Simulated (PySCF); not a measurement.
C$_{5}$H$_{11}$AlO (SMILES CO/C(C)=[C](\C)[AlH2])

The calculation's input:

```
{"job": {"kind": "nmr", "xc": "PBE0", "basis": "pcSseg-1"}, "charge": 0, "multiplicity": 1}
C      2.428084    -0.291040     0.173067
O      1.559270     0.757520     0.524614
C      0.198630     0.641451     0.392761
C     -0.440110     1.752799     1.182995
C     -0.568331    -0.226978    -0.288541
C     -0.099147    -1.358729    -1.187169
Al    -2.550880    -0.205216    -0.283925
H      3.419243     0.038151     0.487165
H      2.175353    -1.211367     0.706879
H      2.441564    -0.478404    -0.902388
H     -1.524270     1.716037     1.063624
H     -0.181596     1.657454     2.236554
H     -0.064139     2.713574     0.836139
H     -0.995652    -1.875822    -1.560380
H      0.514067    -2.098486    -0.676240
H      0.444078    -0.987751    -2.056243
H     -3.507602     0.780032     0.447088
H     -3.257320    -1.316909    -1.107654
```

Launched as:

```sh
OMP_NUM_THREADS=1 python probes_run.py task.json out
```

Geometry: GFN2-xTB.

Method: PBE0/pcSseg-1, SCF density, gas phase, non-relativistic (PySCF 2.14.0).

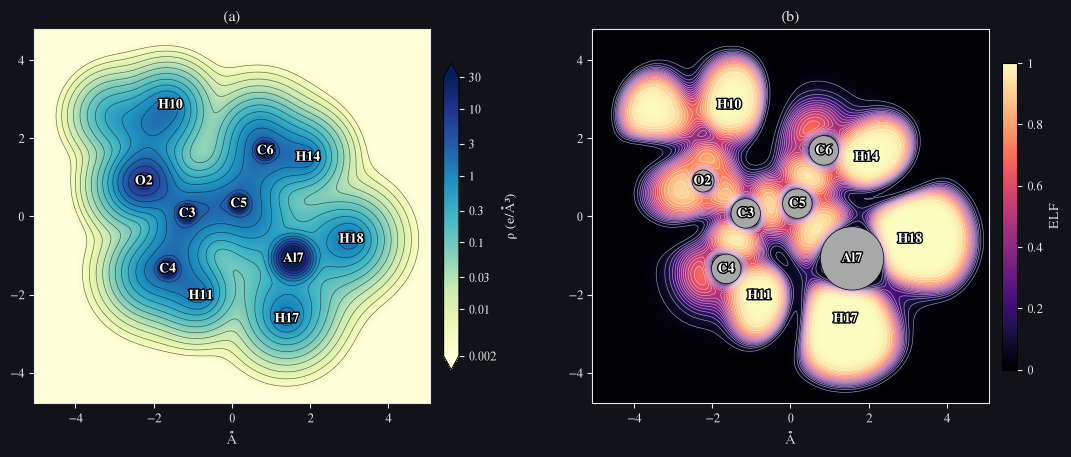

Figure 1. (a) electron density; (b) electron localisation function on the plane of atoms C5, C6 and H14. Grey discs cover the atomic cores in the ELF map.

What do the fields say about this system?

Answer.
- Atoms in the plane: O, C, Al and H.
- C–C (1.34 Å): ρ at the midpoint is about 2.2 e/Å³; the ELF peaks at about 0.90 between the atoms (a multiple bond).
- C–O (1.37 Å): ρ is about 2.2 e/Å³ halfway, with its minimum of 1.9 e/Å³ about 0.5 Å from C; the ELF peaks at about 0.90 between the atoms, as expected for a polar covalent bond.
- C–Al (1.98 Å): the density is about 0.68 e/Å³ at the midpoint; the ELF peaks at about 0.95 between the atoms; a shared but strongly polarised pair.
- C–H (1.09 Å): the density is about 2 e/Å³ at the midpoint; the ELF climbs to about 1 towards the hydrogen, as it does in any bond to H: a covalent bond by its length.
- C–C (1.51 Å): the density is about 1.7 e/Å³ at the midpoint; the ELF peaks at about 0.95 between the atoms (a shared electron pair).
- The ELF also peaks beside O2, away from the bonds: lone-pair regions.

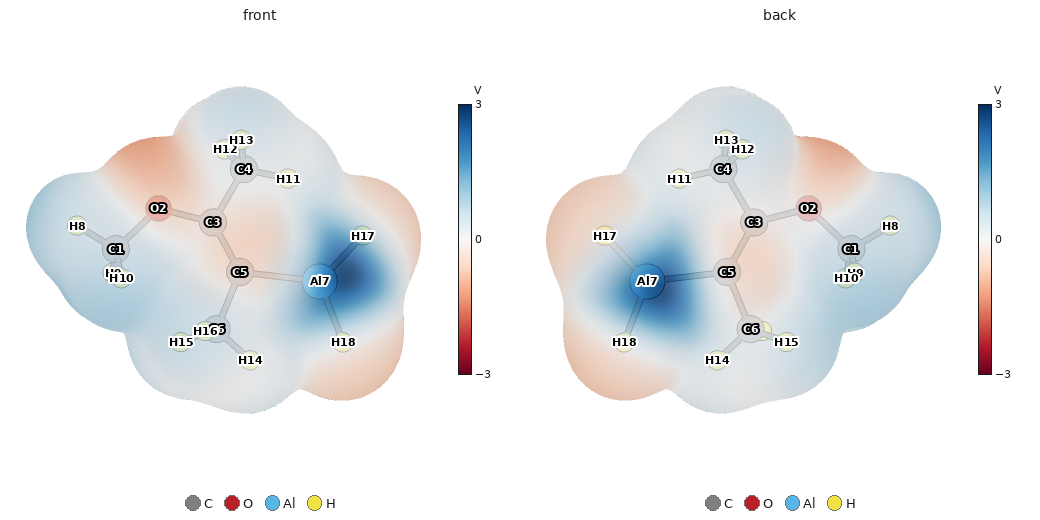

Figure 2. The electrostatic potential painted on the density surface at 0.002 e/bohr³, seen from the front and from behind; the colour scale runs from red (negative) to blue (positive).

Which sites attract a positive test charge, and which a negative one?

Answer. A positive charge is drawn to the negative regions and a negative charge to the positive ones. The most negative region (about −1.1 V) lies over O2, the most positive (about +2.8 V) over Al7. O2 is a likely acceptor of a hydrogen bond.

What dipole moment does the calculation give?

Answer. Its dipole moment is 1.94 D.

The PBE0/pcSseg-1 NMR shielding run behind this (18 atoms in its input) took 1.7 min of wall time on one thread of Intel Xeon at 2.5 GHz, with a peak memory of 0.82 GiB. The host was shared with other jobs, which can slow a run.
